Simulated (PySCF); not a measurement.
# C4H10AlB2F3: what the fields show

Input

```
{"job": {"kind": "nmr", "xc": "PBE0", "basis": "pcSseg-1"}, "charge": 0, "multiplicity": 1}
C     -1.995875    -0.505652     0.642841
C     -1.063231    -0.514748    -0.566471
C     -1.318027     0.728458    -1.413762
C      0.377452    -0.536740    -0.069554
B      1.611753    -0.367005    -0.942528
B      2.955028    -0.452027     0.003146
F      4.159412    -0.961270     0.030886
F      2.703460     0.205155     1.231218
Al     0.881419     0.807122     1.467241
F      1.104614     2.430964     1.261111
H     -1.869036    -1.405318     1.242091
H     -1.755442     0.360359     1.269421
H     -3.039407    -0.435659     0.342716
H     -1.270497    -1.407873    -1.170040
H     -2.366435     0.795457    -1.696014
H     -1.050807     1.616190    -0.836232
H     -0.718325     0.712072    -2.318190
H      0.482848    -1.321406     0.706394
H      1.538871    -0.018500    -2.058528
H      0.627076     0.281099     2.871216
```

Command:

```sh
OMP_NUM_THREADS=1 python probes_run.py task.json out
```

Geometry: GFN2-xTB.

Level of theory: PBE0/pcSseg-1, SCF density, gas phase, non-relativistic in PySCF.

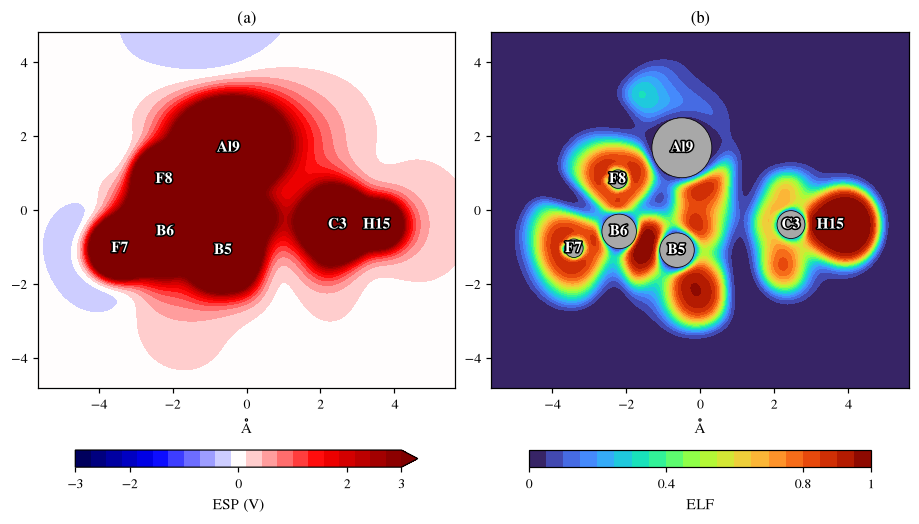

Figure 1. (a) molecular electrostatic potential; (b) ELF on the plane of atoms B5, B6 and F8. Grey discs cover the atomic cores in the ELF map.

### What do the fields say about this system?

The section cuts through C, B, F, Al and H sites.
B–F (1.31 Å): the ELF peaks at about 0.85 between the atoms, as expected for a shared but strongly polarised pair.
B–B (1.64 Å): the ELF peaks at about 1 between the atoms (a shared electron pair).
C–H (1.09 Å): the ELF climbs to about 1 towards the hydrogen, as it does in any bond to H (a covalent bond by its length).
The ELF also peaks beside F7, away from the bonds: lone-pair regions.
In this plane, outside the dense part of the molecule, the potential is most negative (−0.3 V) near H20, which lies off the plane.

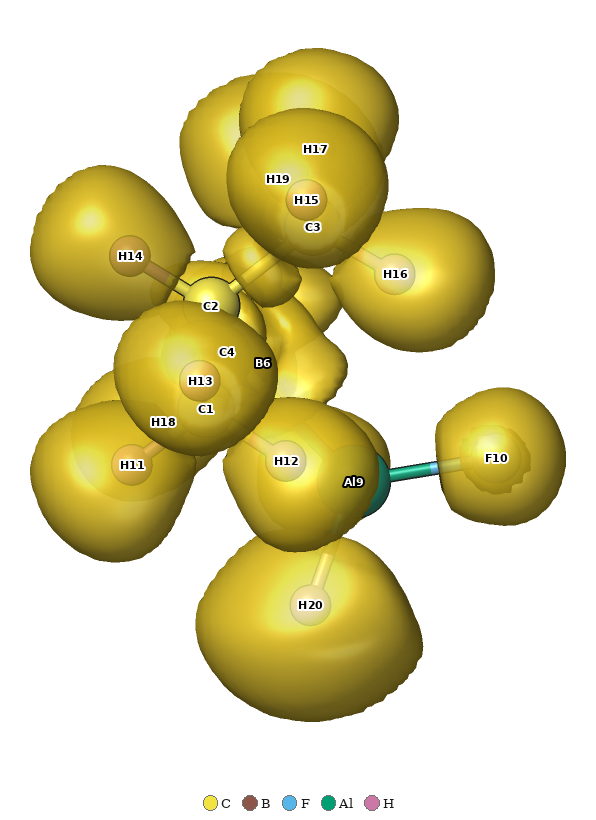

Figure 2. Isosurface of the ELF at 0.75 (yellow), seen at an oblique angle. Only the valence region is drawn (cores and ρ < 0.01 e/Å³ removed).

### What do the ELF domains correspond to?

The surface consists of one region between bonded B–B atoms (shared pairs), three regions between bonded C–C atoms (shared pairs), ten regions around hydrogen nuclei, two regions on F in which the atom's valence shell and bonds are merged and one region wrapped around F (its valence shell).


 C–B (1.52 Å): the ELF peaks at about 0.95 between the atoms: localised, covalent bonding.

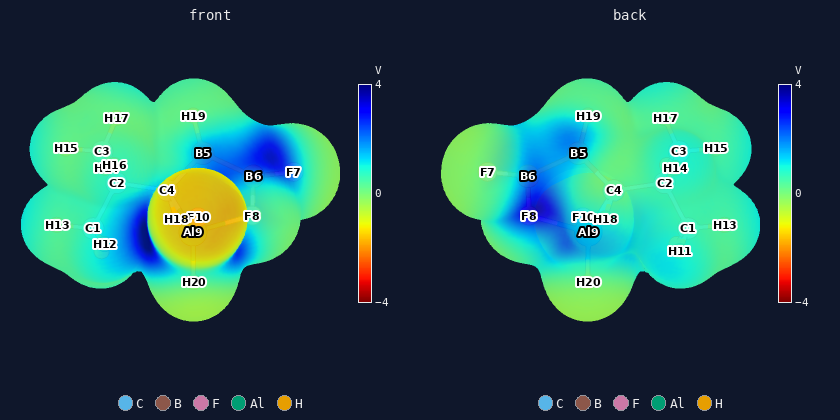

Figure 3. The electrostatic potential painted on the density surface at 0.004 e/bohr³, seen from the front and from behind; red is negative and blue positive.

### Which sites attract a positive test charge, and which a negative one?

A positive charge is drawn to the negative regions and a negative charge to the positive ones. The most negative region (about −1.7 V, or −39 kcal/mol for a unit charge) lies over F10, the most positive (about +3.6 V, or +83 kcal/mol for a unit charge) over Al9.

Time and hardware: the PBE0/pcSseg-1 NMR shielding run behind this (20 atoms in its input) needed 1.9 min of wall time on one thread of Arm Neoverse N1, with a peak memory of 1.1 GiB. The host was shared with other jobs.
